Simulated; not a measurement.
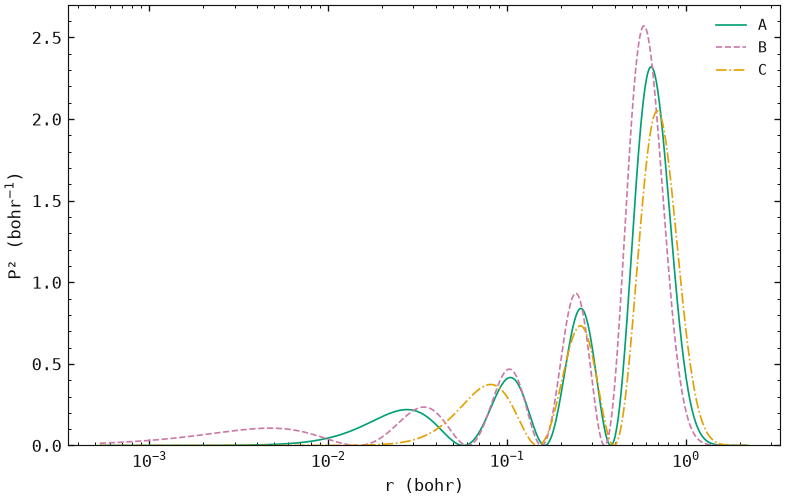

Am²⁵⁺ (Z = 95, 70 electrons) in the configuration [Xe] 4f14 5d2 (high spin). All numbers are computed, not measured: scalar-relativistic Kohn-Sham, HCTH/407, spin-polarised, spherical densities, finite nucleus (the in-house radial solver).

The plot shows the radial probability densities P² of 5s up, 5d up and 5p up.

> Which curve belongs to which orbital?

A is 5p up; B is 5s up; C is 5d up. 5s up: outer maximum at 0.583 bohr, ⟨r⟩ = 0.598 bohr, 4 nodes, eigenvalue −932.7 eV; 5p up: outer maximum at 0.640 bohr, ⟨r⟩ = 0.654 bohr, 3 nodes, eigenvalue −800.3 eV; 5d up: outer maximum at 0.693 bohr, ⟨r⟩ = 0.712 bohr, 2 nodes, eigenvalue −661.8 eV.

Time and hardware: the run behind this took 0.23 s of wall time on one thread (processor not recorded).
